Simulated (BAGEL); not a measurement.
**O2F (SMILES [O]OF) at FCI/STO-3G (density fitting with cc-pvqz-jkfit)**

What is the energy change on altering one bond length of O2F at FCI/STO-3G (density fitting with cc-pvqz-jkfit)? 

The calculation is run with BAGEL 1.2.2.

5 further runs of the same task are left out: 5 set aside as unsound or not needed.

### Step 1. The system as given

The species is O2F (3 atoms), meant as a doublet with charge 0. As SMILES, `[O]OF`. The shape is that of a PBE0-D4/def2-TZVP optimisation.

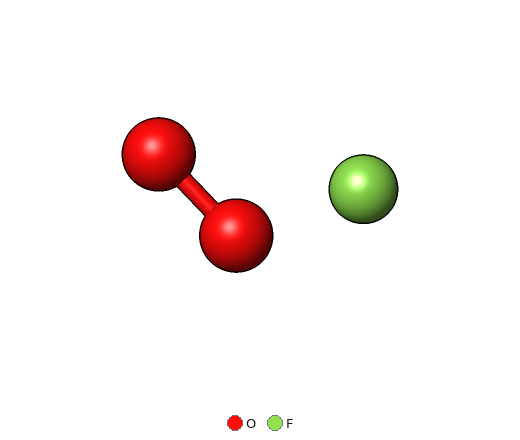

Viewed from a chosen angle; oxygen red, fluorine green.

### Step 2. A single-point energy at FCI/STO-3G (density fitting with cc-pvqz-jkfit)

File input.json:

```json
{ "bagel": [

{
  "title": "molecule",
  "basis": "sto-3g",
  "df_basis": "cc-pvqz-jkfit",
  "angstrom": true,
  "geometry": [
    { "atom": "O", "xyz": [    0.933400,   -0.295440,    0.482240 ] },
    { "atom": "O", "xyz": [    0.133270,    0.497870,    0.127930 ] },
    { "atom": "F", "xyz": [   -1.066650,   -0.202430,   -0.610160 ] }
  ]
},
{ "title": "hf", "charge": 1 },
{ "title": "fci", "nstate": 1, "ncore": 3, "nspin": 1 }

]}
```

Run with:

```sh
BAGEL_NUM_THREADS=1 BAGEL input.json > input.out
```

Log:

```text
* using 1 threads per process

  ===============================================================
  ===============================================================

  *** Geometry ***

  { "atom" : "O", "xyz" : [      1.763870,     -0.558301,      0.911302 ] },
  { "atom" : "O", "xyz" : [      0.251844,      0.940838,      0.241753 ] },
  { "atom" : "F", "xyz" : [     -2.015676,     -0.382537,     -1.153035 ] },

  Number of auxiliary basis functions:      318

  Since a DF basis is specified, we compute 2- and 3-index integrals:
    o Being stored without compression. Storage requirement is 0.001 GB

  Number of basis functions:       15
  Number of electrons      :       25

    * METHOD: MOLECULE                             0.06

  *** RHF ***

  === Nuclear Repulsion ===
    69.5966921954

      * DIIS with orbital gradients will be used.

[... 6 lines left out ...]
    * SCF iteration converged.
[... 1 line left out ...]
    * Permanent dipole moment:
[... 51 lines left out ...]
     * ci vector, state   0, <S^2> = 0.7500
       222222222a..    -0.8416428278
       22222222aab.     0.3083594061
       22222222baa.    -0.2376202459
       22222222.a2.    -0.2248412840
       222b2a2222a.     0.0752850495
       222b2222aa2.    -0.0736210311
       22222222aba.     0.0707391601
       222a2a2222b.    -0.0705561925
       2222222ab2a.     0.0677173643
       222a2222ba2.    -0.0668067074
       2222222aa2b.     0.0633585130
       2222ba2222.a     0.0536812938

    * METHOD: FCI                                  0.69

  ===============================================================
```

Run time: 0.95 s. Hardware: 1 thread of Arm Neoverse V1, shared host.

### Step 3. The distorted shape at the same level

File input.json:

```json
{ "bagel": [

{
  "title": "molecule",
  "basis": "sto-3g",
  "df_basis": "cc-pvqz-jkfit",
  "angstrom": true,
  "geometry": [
    { "atom": "O", "xyz": [    1.053414,   -0.414432,    0.535384 ] },
    { "atom": "O", "xyz": [    0.133270,    0.497870,    0.127930 ] },
    { "atom": "F", "xyz": [   -1.066650,   -0.202430,   -0.610160 ] }
  ]
},
{
  "title": "hf",
  "charge": 1
},
{
  "title": "fci",
  "nstate": 1,
  "ncore": 3,
  "nspin": 1
}

]}
```

Run with:

```sh
BAGEL_NUM_THREADS=1 BAGEL input.json > input.out
```

Log:

```text
* using 1 threads per process

  ===============================================================
  ===============================================================

  *** Geometry ***

  { "atom" : "O", "xyz" : [      1.990664,     -0.783163,      1.011729 ] },
  { "atom" : "O", "xyz" : [      0.251844,      0.940838,      0.241753 ] },
  { "atom" : "F", "xyz" : [     -2.015676,     -0.382537,     -1.153035 ] },

  Number of auxiliary basis functions:      318

  Since a DF basis is specified, we compute 2- and 3-index integrals:
    o Being stored without compression. Storage requirement is 0.001 GB

  Number of basis functions:       15
  Number of electrons      :       25

    * METHOD: MOLECULE                             0.06

  *** RHF ***

  === Nuclear Repulsion ===
    64.9022183344

      * DIIS with orbital gradients will be used.

[... 6 lines left out ...]
    * SCF iteration converged.
[... 1 line left out ...]
    * Permanent dipole moment:
[... 61 lines left out ...]
     * ci vector, state   0, <S^2> = 0.7500
       222222222a..     0.8454187207
       22222222aab.    -0.2618062173
       22222222baa.     0.2179462531
       22222222.a2.     0.1947944548
       222b2222aa2.    -0.0895679570
       222a2222ba2.    -0.0828229378
       222b222a22a.     0.0820209515
       222a222a22b.    -0.0729523317
       2222.2222a.2     0.0588975869
       2222b22a22.a    -0.0584820991
       2222a2222a.b     0.0555405139

    * METHOD: FCI                                  0.81

  ===============================================================
```

Wall time 1.1 s (1 thread of Arm Neoverse V1, shared host).

### Step 4. Outcome

At FCI/STO-3G (density fitting with cc-pvqz-jkfit), 3 core orbitals frozen:

| quantity | value |
| --- | --- |
| first shape: total energy | -245.71987 Eh |
| distorted shape: total energy | -245.75046 Eh |
| energy change with the O1–O2 bond stretched from 1.181 to 1.358 Å | -0.832 eV |

With the O1–O2 bond stretched from 1.181 to 1.358 Å the energy falls by 0.83 eV (19.2 kcal/mol). The first shape isn't relaxed at this level, so the change isn't measured from a minimum. The minimal basis adds a large error of its own.
